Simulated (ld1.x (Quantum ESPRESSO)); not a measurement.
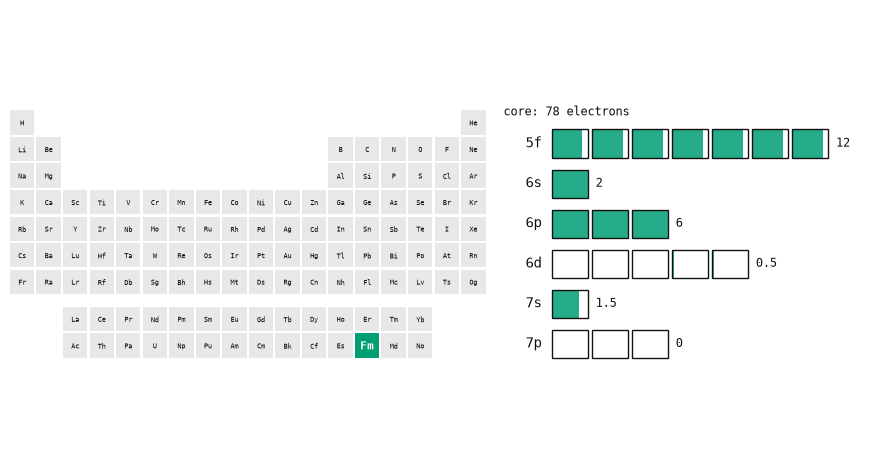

Left, the place of fermium in the periodic table; right, the valence shells of the reference configuration: a box for each of the 2l + 1 orbitals, shaded by the share of the shell that is filled, with the electron count at the right.

**Pseudopotential generation: Fm (part 1 of 2)**

System: fermium (Fm, Z = 100), core [Xe] 4f14 5d10, reference valence 5f12 6s2 6p6 6d0.5 7s1.5 7p0, valence charge 22.
Method: TM potential, PBE, scalar-relativistic, made with ld1.x (Quantum ESPRESSO) 7.5.

Output:
```
     Program LD1 v.7.5
     --------------------------- All-electron run ----------------------------

     Fm
     scalar relativistic calculation

     atomic number is100.00
     dft =PBE   lsd =0 sic =0 latt =0  beta=0.20 tr2=1.0E-14
     Exchange-correlation= PBE
                           (   1   4   3   4   0   0   0)
     mesh =1297 r(mesh) =  98.97129 a.u. xmin = -7.00 dx = 0.01250
     1 Ry =  13.60569312 eV, c = 137.03599908

     n l     nl                  e(Ry)          e(Ha)          e(eV)
     1 0     1S 1( 2.00)    -10509.8611     -5254.9305   -142993.9445
     2 0     2S 1( 2.00)     -2030.6810     -1015.3405    -27628.8226
     2 1     2P 1( 6.00)     -1627.5336      -813.7668    -22143.7221
     3 0     3S 1( 2.00)      -525.8595      -262.9297     -7154.6830
     3 1     3P 1( 6.00)      -416.2197      -208.1099     -5662.9578
     4 0     4S 1( 2.00)      -140.1711       -70.0856     -1907.1255
     4 1     4P 1( 6.00)      -104.5445       -52.2723     -1422.4009
     3 2     3D 1(10.00)      -334.1270      -167.0635     -4546.0295
     5 0     5S 1( 2.00)       -32.1433       -16.0717      -437.3320
     5 1     5P 1( 6.00)       -20.7400       -10.3700      -282.1817
     4 2     4D 1(10.00)       -73.2654       -36.6327      -996.8270
     6 0     6S 1( 2.00)        -4.4190        -2.2095       -60.1238
     5 2     5D 1(10.00)       -10.0376        -5.0188      -136.5684
     4 3     4F 1(14.00)       -41.6317       -20.8159      -566.4282
     6 1     6P 1( 6.00)        -1.8355        -0.9178       -24.9736
     5 3     5F 1(12.00)        -0.3704        -0.1852        -5.0402
     6 2     6D 1( 0.50)        -0.0451        -0.0225        -0.6135
     7 0     7S 1( 1.50)        -0.3054        -0.1527        -4.1546
     7 1     7P 1( 0.00)        -0.0710        -0.0355        -0.9658

     final scf error:  6.9E-15 reached in  25 iterations

     Etot =  -69467.167658 Ry,  -34733.583829 Ha, -945148.965281 eV

     Ekin =   85380.054149 Ry,   42690.027074 Ha, 1161654.815571 eV
     Encl = -179279.689174 Ry,  -89639.844587 Ha,-2439224.434086 eV
     Eh   =   25534.361429 Ry,   12767.180714 Ha,  347412.685693 eV
     Exc  =   -1101.894062 Ry,    -550.947031 Ha,  -14992.032459 eV

     normalization and overlap integrals

     s(1S/1S) =  1.000000  <r> =   0.0120  <r2> =    0.0002  r(max) =   0.0069
     s(2S/2S) =  1.000000  <r> =   0.0502  <r2> =    0.0030  r(max) =   0.0421
     s(2P/2P) =  1.000000  <r> =   0.0481  <r2> =    0.0028  r(max) =   0.0372
     s(3S/3S) =  1.000000  <r> =   0.1299  <r2> =    0.0194  r(max) =   0.1203
     s(3P/3P) =  1.000000  <r> =   0.1364  <r2> =    0.0216  r(max) =   0.1249
     s(4S/4S) =  1.000000  <r> =   0.2790  <r2> =    0.0878  r(max) =   0.2678
     s(4P/4P) =  1.000000  <r> =   0.3047  <r2> =    0.1054  r(max) =   0.2886
     s(3D/3D) =  1.000000  <r> =   0.1247  <r2> =    0.0181  r(max) =   0.1023
     s(5S/5S) =  1.000000  <r> =   0.5660  <r2> =    0.3581  r(max) =   0.5392
     s(5P/5P) =  1.000000  <r> =   0.6433  <r2> =    0.4644  r(max) =   0.6110
     s(4D/4D) =  1.000000  <r> =   0.3149  <r2> =    0.1139  r(max) =   0.2922
     s(6S/6S) =  1.000000  <r> =   1.2508  <r2> =    1.7507  r(max) =   1.1415
     s(5D/5D) =  1.000000  <r> =   0.7432  <r2> =    0.6274  r(max) =   0.6753
     s(4F/4F) =  1.000000  <r> =   0.3047  <r2> =    0.1078  r(max) =   0.2484
     s(6P/6P) =  1.000000  <r> =   1.6114  <r2> =    2.9413  r(max) =   1.3942
     s(5F/5F) =  1.000000  <r> =   1.1247  <r2> =    1.5966  r(max) =   0.8248
     s(6D/6D) =  1.000000  <r> =   4.4170  <r2> =   26.2629  r(max) =   2.4469
     s(7S/7S) =  1.000000  <r> =   3.8544  <r2> =   16.9907  r(max) =   3.1814
     s(7P/7P) =  1.000000  <r> =   6.5618  <r2> =   50.4513  r(max) =   5.1158

     ------------------------ End of All-electron run ------------------------

     --------------------- Generating NC pseudopotential ---------------------

      Generating local potential from pseudized AE potential:
      Matching radius rcloc =   1.7500

      Local pseudo, rcloc= 1.768 Estimated cut-off energy=     8.11 Ry

      Computing core charge for nlcc:

       r > 1.06 : true rho core
      Core charge pseudized with two Bessel functions
      Integrated core pseudo-charge :  25.50

      Wfc   6S  rcut= 2.159  Using Troullier-Martins method

      Wfc   6P  rcut= 2.159  Using Troullier-Martins method

      Wfc   6D  rcut= 3.387  Using Troullier-Martins method

      Wfc   5F  rcut= 1.343  Using Troullier-Martins method

     ------------------- End of pseudopotential generation -------------------

     --------------------------- All-electron run ----------------------------

     Fm
     scalar relativistic calculation

     atomic number is100.00
     dft =PBE   lsd =0 sic =0 latt =0  beta=0.20 tr2=1.0E-14
     Exchange-correlation= PBE
                           (   1   4   3   4   0   0   0)
     mesh =1297 r(mesh) =  98.97129 a.u. xmin = -7.00 dx = 0.01250
     1 Ry =  13.60569312 eV, c = 137.03599908

     n l     nl                  e(Ry)          e(Ha)          e(eV)
     1 0     1S 1( 2.00)    -10509.8611     -5254.9305   -142993.9445
     2 0     2S 1( 2.00)     -2030.6810     -1015.3405    -27628.8226
     2 1     2P 1( 6.00)     -1627.5336      -813.7668    -22143.7221
     3 0     3S 1( 2.00)      -525.8595      -262.9297     -7154.6830
     3 1     3P 1( 6.00)      -416.2197      -208.1099     -5662.9578
     4 0     4S 1( 2.00)      -140.1711       -70.0856     -1907.1255
     4 1     4P 1( 6.00)      -104.5445       -52.2723     -1422.4009
     3 2     3D 1(10.00)      -334.1270      -167.0635     -4546.0295
     5 0     5S 1( 2.00)       -32.1433       -16.0717      -437.3320
     5 1     5P 1( 6.00)       -20.7400       -10.3700      -282.1817
     4 2     4D 1(10.00)       -73.2654       -36.6327      -996.8270
     6 0     6S 1( 2.00)        -4.4190        -2.2095       -60.1238
     5 2     5D 1(10.00)       -10.0376        -5.0188      -136.5684
     4 3     4F 1(14.00)       -41.6317       -20.8159      -566.4282
     6 1     6P 1( 6.00)        -1.8355        -0.9178       -24.9736
     5 3     5F 1(12.00)        -0.3704        -0.1852        -5.0402
     6 2     6D 1( 0.50)        -0.0451        -0.0225        -0.6135
     7 0     7S 1( 1.50)        -0.3054        -0.1527        -4.1546
     7 1     7P 1( 0.00)        -0.0710        -0.0355        -0.9658

     final scf error:  6.9E-15 reached in  25 iterations

     Etot =  -69467.167658 Ry,  -34733.583829 Ha, -945148.965281 eV

     Ekin =   85380.054149 Ry,   42690.027074 Ha, 1161654.815571 eV
     Encl = -179279.689174 Ry,  -89639.844587 Ha,-2439224.434086 eV
     Eh   =   25534.361429 Ry,   12767.180714 Ha,  347412.685693 eV
     Exc  =   -1101.894062 Ry,    -550.947031 Ha,  -14992.032459 eV

     normalization and overlap integrals

     s(1S/1S) =  1.000000  <r> =   0.0120  <r2> =    0.0002  r(max) =   0.0069
     s(2S/2S) =  1.000000  <r> =   0.0502  <r2> =    0.0030  r(max) =   0.0421
     s(2P/2P) =  1.000000  <r> =   0.0481  <r2> =    0.0028  r(max) =   0.0372
     s(3S/3S) =  1.000000  <r> =   0.1299  <r2> =    0.0194  r(max) =   0.1203
     s(3P/3P) =  1.000000  <r> =   0.1364  <r2> =    0.0216  r(max) =   0.1249
     s(4S/4S) =  1.000000  <r> =   0.2790  <r2> =    0.0878  r(max) =   0.2678
     s(4P/4P) =  1.000000  <r> =   0.3047  <r2> =    0.1054  r(max) =   0.2886
     s(3D/3D) =  1.000000  <r> =   0.1247  <r2> =    0.0181  r(max) =   0.1023
     s(5S/5S) =  1.000000  <r> =   0.5660  <r2> =    0.3581  r(max) =   0.5392
     s(5P/5P) =  1.000000  <r> =   0.6433  <r2> =    0.4644  r(max) =   0.6110
     s(4D/4D) =  1.000000  <r> =   0.3149  <r2> =    0.1139  r(max) =   0.2922
     s(6S/6S) =  1.000000  <r> =   1.2508  <r2> =    1.7507  r(max) =   1.1415
     s(5D/5D) =  1.000000  <r> =   0.7432  <r2> =    0.6274  r(max) =   0.6753
     s(4F/4F) =  1.000000  <r> =   0.3047  <r2> =    0.1078  r(max) =   0.2484
     s(6P/6P) =  1.000000  <r> =   1.6114  <r2> =    2.9413  r(max) =   1.3942
     s(5F/5F) =  1.000000  <r> =   1.1247  <r2> =    1.5966  r(max) =   0.8248
     s(6D/6D) =  1.000000  <r> =   4.4170  <r2> =   26.2629  r(max) =   2.4469
     s(7S/7S) =  1.000000  <r> =   3.8544  <r2> =   16.9907  r(max) =   3.1814
     s(7P/7P) =  1.000000  <r> =   6.5618  <r2> =   50.4513  r(max) =   5.1158

     ------------------------ End of All-electron run ------------------------

     Computing logarithmic derivative in   3.71954

       Warning: n=1, l=0 expected 0 nodes, found 1
       Setting wfc to zero for this iteration
       (This warning will only be printed once per wavefunction)

     Computing logarithmic derivative in   3.71954
     Computing the partial wave expansion
     R is outside the sphere for l=    0 j= 0.00
     R is outside the sphere for l=    1 j= 0.00
     R is outside the sphere for l=    2 j= 0.00
     R is outside the sphere for l=    3 j= 0.00

     ---------------------- Testing the pseudopotential ----------------------

     Fm
     scalar relativistic calculation

     atomic number is100.00   valence charge is 22.00
     dft =PBE   lsd =0 sic =0 latt =0  beta=0.20 tr2=1.0E-14
     mesh =1297 r(mesh) =  98.97129 xmin = -7.00 dx = 0.01250

     n l     nl             e AE (Ry)        e PS (Ry)    De AE-PS (Ry)
     4 3     5F   1(12.00)       -0.37045       -0.37044       -0.00001
     1 0     6S   1( 2.00)       -4.41902       -4.41902       -0.00000
     2 1     6P   1( 6.00)       -1.83553       -1.83553        0.00000
     3 2     6D   1( 0.50)       -0.04509       -0.04509       -0.00000
     2 0     7S   1( 1.50)       -0.30536       -0.39229        0.08693  !
     3 1     7P   1( 0.00)       -0.07099       -0.07230        0.00131

     eps = 2.3E-15  iter = 18

     Etot =  -69467.167658 Ry,  -34733.583829 Ha, -945148.965281 eV
     Etotps =  -408.143870 Ry,    -204.071935 Ha,   -5553.080245 eV

     Ekin =     235.497223 Ry,     117.748611 Ha,    3204.102945 eV
     Encl =    -749.934090 Ry,    -374.967045 Ha,  -10203.373097 eV
     Ehrt =     314.082070 Ry,     157.041035 Ha,    4273.304261 eV
     Ecxc =    -119.213481 Ry,     -59.606741 Ha,   -1621.982043 eV
     (Ecc =     -74.919277 Ry,     -37.459638 Ha,   -1019.328686 eV)
     Epseu=     -88.575591 Ry,     -44.287796 Ha,   -1205.132312 eV

     ---------------------- End of pseudopotential test ----------------------
```

Output of the test run (extracts):
```
     ---------------------- Testing the pseudopotential ----------------------

     Fm
     scalar relativistic calculation

     atomic number is100.00   valence charge is 22.00
     dft =PBE   lsd =0 sic =0 latt =0  beta=0.20 tr2=1.0E-14
     mesh =1297 r(mesh) =  98.97129 xmin = -7.00 dx = 0.01250

     n l     nl             e AE (Ry)        e PS (Ry)    De AE-PS (Ry)
     4 3     5F   1(12.00)       -0.37045       -0.37044       -0.00001
     1 0     6S   1( 2.00)       -4.41902       -4.41902       -0.00000
     2 1     6P   1( 6.00)       -1.83553       -1.83553        0.00000
     3 2     6D   1( 0.50)       -0.04509       -0.04509       -0.00000
     2 0     7S   1( 1.50)       -0.30536       -0.39229        0.08693  !
     3 1     7P   1( 0.00)       -0.07099       -0.07230        0.00131

     eps = 2.6E-15  iter = 18

     Etot =  -69467.167658 Ry,  -34733.583829 Ha, -945148.965281 eV
     Etotps =  -408.143870 Ry,    -204.071935 Ha,   -5553.080248 eV

     Ekin =     235.497223 Ry,     117.748611 Ha,    3204.102943 eV
     Encl =    -749.934090 Ry,    -374.967045 Ha,  -10203.373097 eV
     Ehrt =     314.082070 Ry,     157.041035 Ha,    4273.304262 eV
     Ecxc =    -119.213481 Ry,     -59.606741 Ha,   -1621.982043 eV
     (Ecc =     -74.919277 Ry,     -37.459638 Ha,   -1019.328686 eV)
     Epseu=     -88.575591 Ry,     -44.287796 Ha,   -1205.132312 eV

     ---------------------- End of pseudopotential test ----------------------

     ---------------------- Testing the pseudopotential ----------------------

     Fm
     scalar relativistic calculation

     atomic number is100.00   valence charge is 22.00
     dft =PBE   lsd =0 sic =0 latt =0  beta=0.20 tr2=1.0E-14
     mesh =1297 r(mesh) =  98.97129 xmin = -7.00 dx = 0.01250

     n l     nl             e AE (Ry)        e PS (Ry)    De AE-PS (Ry)
     4 3     5F   1(12.00)       -0.36523       -0.33383       -0.03140  !
     1 0     6S   1( 2.00)       -4.41485       -4.38364       -0.03121  !
     2 1     6P   1( 6.00)       -1.83000       -1.80598       -0.02402  !
     3 2     6D   1( 0.00)       -0.03638       -0.02570       -0.01068  !
     2 0     7S   1( 2.00)       -0.29739       -0.36663        0.06923  !
     3 1     7P   1( 0.00)       -0.06100       -0.05742       -0.00359

     eps = 8.8E-15  iter = 22

     Etot =  -69467.297761 Ry,  -34733.648881 Ha, -945150.735424 eV
     Etotps =  -408.315813 Ry,    -204.157906 Ha,   -5555.419645 eV
     dEtot_ae =      -0.130103 Ry
     dEtot_ps =      -0.171943 Ry,   Delta E=       0.041839 Ry

     Ekin =     234.808978 Ry,     117.404489 Ha,    3194.738902 eV
     Encl =    -750.792304 Ry,    -375.396152 Ha,  -10215.049694 eV
     Ehrt =     314.814271 Ry,     157.407135 Ha,    4283.266359 eV
     Ecxc =    -119.298042 Ry,     -59.649021 Ha,   -1623.132547 eV
     (Ecc =     -74.919277 Ry,     -37.459638 Ha,   -1019.328686 eV)
     Epseu=     -87.848716 Ry,     -43.924358 Ha,   -1195.242665 eV

     ---------------------- End of pseudopotential test ----------------------

     ---------------------- Testing the pseudopotential ----------------------

     Fm
     scalar relativistic calculation

     atomic number is100.00   valence charge is 22.00
     dft =PBE   lsd =0 sic =0 latt =0  beta=0.20 tr2=1.0E-14
     mesh =1297 r(mesh) =  98.97129 xmin = -7.00 dx = 0.01250

     n l     nl             e AE (Ry)        e PS (Ry)    De AE-PS (Ry)
     4 3     5F   1(12.00)       -0.86707       -0.91040        0.04333  !
     1 0     6S   1( 2.00)       -4.91995       -4.96226        0.04230  !
     2 1     6P   1( 6.00)       -2.33375       -2.37372        0.03997  !
     3 2     6D   1( 0.00)       -0.45709       -0.48994        0.03284  !
     2 0     7S   1( 1.00)       -0.70329       -0.85471        0.15142  !
     3 1     7P   1( 0.00)       -0.37777       -0.40936        0.03159  !

     eps = 8.5E-15  iter = 15

     Etot =  -69466.802754 Ry,  -34733.401377 Ha, -945144.000502 eV
     Etotps =  -407.712410 Ry,    -203.856205 Ha,   -5547.209928 eV
     dEtot_ae =       0.364905 Ry
     dEtot_ps =       0.431461 Ry,   Delta E=      -0.066556 Ry

     Ekin =     235.917162 Ry,     117.958581 Ha,    3209.816508 eV
     Encl =    -738.018060 Ry,    -369.009030 Ha,  -10041.247243 eV
     Ehrt =     302.527867 Ry,     151.263933 Ha,    4116.101319 eV
     Ecxc =    -118.796219 Ry,     -59.398110 Ha,   -1616.304901 eV
     (Ecc =     -74.919277 Ry,     -37.459638 Ha,   -1019.328686 eV)
     Epseu=     -89.343159 Ry,     -44.671580 Ha,   -1215.575610 eV

     ---------------------- End of pseudopotential test ----------------------

     ---------------------- Testing the pseudopotential ----------------------

     Fm
     scalar relativistic calculation

     atomic number is100.00   valence charge is 22.00
     dft =PBE   lsd =0 sic =0 latt =0  beta=0.20 tr2=1.0E-14
     mesh =1297 r(mesh) =  98.97129 xmin = -7.00 dx = 0.01250

     n l     nl             e AE (Ry)        e PS (Ry)    De AE-PS (Ry)
     4 3     5F   1(12.00)       -1.44694       -1.60822        0.16128  !
     1 0     6S   1( 2.00)       -5.50447       -5.66111        0.15664  !
     2 1     6P   1( 6.00)       -2.91314       -3.04296        0.12982  !
     3 2     6D   1( 0.00)       -0.95710       -1.05542        0.09832  !
     2 0     7S   1( 0.00)       -1.15878       -1.44087        0.28210  !
     3 1     7P   1( 0.00)       -0.73671       -0.83721        0.10050  !

     eps = 3.0E-15  iter = 12

     Etot =  -69465.874330 Ry,  -34732.937165 Ha, -945131.368659 eV
     Etotps =  -406.574569 Ry,    -203.287284 Ha,   -5531.728817 eV
     dEtot_ae =       1.293328 Ry
     dEtot_ps =       1.569301 Ry,   Delta E=      -0.275973 Ry

     Ekin =     237.825732 Ry,     118.912866 Ha,    3235.783922 eV
     Encl =    -722.391740 Ry,    -361.195870 Ha,   -9828.640335 eV
     Ehrt =     288.370637 Ry,     144.185318 Ha,    3923.482387 eV
     Ecxc =    -118.104338 Ry,     -59.052169 Ha,   -1606.891383 eV
     (Ecc =     -74.919277 Ry,     -37.459638 Ha,   -1019.328686 eV)
     Epseu=     -92.274858 Ry,     -46.137429 Ha,   -1255.463408 eV

     ---------------------- End of pseudopotential test ----------------------

     ---------------------- Testing the pseudopotential ----------------------

     Fm
     scalar relativistic calculation

     atomic number is100.00   valence charge is 22.00
     dft =PBE   lsd =0 sic =0 latt =0  beta=0.20 tr2=1.0E-14
     mesh =1297 r(mesh) =  98.97129 xmin = -7.00 dx = 0.01250

     n l     nl             e AE (Ry)        e PS (Ry)    De AE-PS (Ry)
     4 3     5F   1(12.00)       -0.60494       -0.60782        0.00288
     1 0     6S   1( 2.00)       -4.65598       -4.65867        0.00269
     2 1     6P   1( 6.00)       -2.07082       -2.07714        0.00632  !
     3 2     6D   1( 0.00)       -0.23406       -0.24255        0.00849  !
     2 0     7S   1( 1.50)       -0.49297       -0.59979        0.10681  !
     3 1     7P   1( 0.00)       -0.21067       -0.22241        0.01174  !

     eps = 6.4E-15  iter = 25

     Etot =  -69467.100998 Ry,  -34733.550499 Ha, -945148.058317 eV
     Etotps =  -408.075121 Ry,    -204.037561 Ha,   -5552.144871 eV
     dEtot_ae =       0.066661 Ry
     dEtot_ps =       0.068749 Ry,   Delta E=      -0.002088 Ry

     Ekin =     235.283599 Ry,     117.641800 Ha,    3201.196451 eV
     Encl =    -744.735433 Ry,    -372.367717 Ha,  -10132.641766 eV
     Ehrt =     308.903984 Ry,     154.451992 Ha,    4202.852811 eV
     Ecxc =    -119.066009 Ry,     -59.533004 Ha,   -1619.975576 eV
     (Ecc =     -74.919277 Ry,     -37.459638 Ha,   -1019.328686 eV)
     Epseu=     -88.461262 Ry,     -44.230631 Ha,   -1203.576791 eV

     ---------------------- End of pseudopotential test ----------------------

     ---------------------- Testing the pseudopotential ----------------------

     Fm
     scalar relativistic calculation

     atomic number is100.00   valence charge is 22.00
     dft =PBE   lsd =0 sic =0 latt =0  beta=0.20 tr2=1.0E-14
     mesh =1297 r(mesh) =  98.97129 xmin = -7.00 dx = 0.01250

     n l     nl             e AE (Ry)        e PS (Ry)    De AE-PS (Ry)
     4 3     5F   1(12.00)       -0.80421       -0.93995        0.13574  !
     1 0     6S   1( 2.00)       -4.85302       -4.98675        0.13373  !
     2 1     6P   1( 6.00)       -2.27201       -2.37659        0.10458  !
     3 2     6D   1( 1.00)       -0.42180       -0.48961        0.06781  !
     2 0     7S   1( 0.00)       -0.67551       -0.87711        0.20160  !
     3 1     7P   1( 0.00)       -0.36409       -0.41369        0.04960  !

     eps = 7.4E-15  iter = 19

     Etot =  -69466.552972 Ry,  -34733.276486 Ha, -945140.602052 eV
     Etotps =  -407.337072 Ry,    -203.668536 Ha,   -5542.103197 eV
     dEtot_ae =       0.614686 Ry
     dEtot_ps =       0.806798 Ry,   Delta E=      -0.192112 Ry

     Ekin =     237.922849 Ry,     118.961424 Ha,    3237.105269 eV
     Encl =    -737.177872 Ry,    -368.588936 Ha,  -10029.815900 eV
     Ehrt =     302.141410 Ry,     151.070705 Ha,    4110.843299 eV
     Ecxc =    -118.602640 Ry,     -59.301320 Ha,   -1613.671125 eV
     (Ecc =     -74.919277 Ry,     -37.459638 Ha,   -1019.328686 eV)
     Epseu=     -91.620819 Ry,     -45.810409 Ha,   -1246.564740 eV

     ---------------------- End of pseudopotential test ----------------------
```

(Continued in part 2.) Outcome of the run: generated, with a spurious state above the valence levels; the pseudo-atom misses its reference levels by up to 1.18 eV (7s, which has no pseudo-wave of its own); ld1.x warns of wrong node counts.

The run behind this took 2.2 s on one thread (processor not recorded).
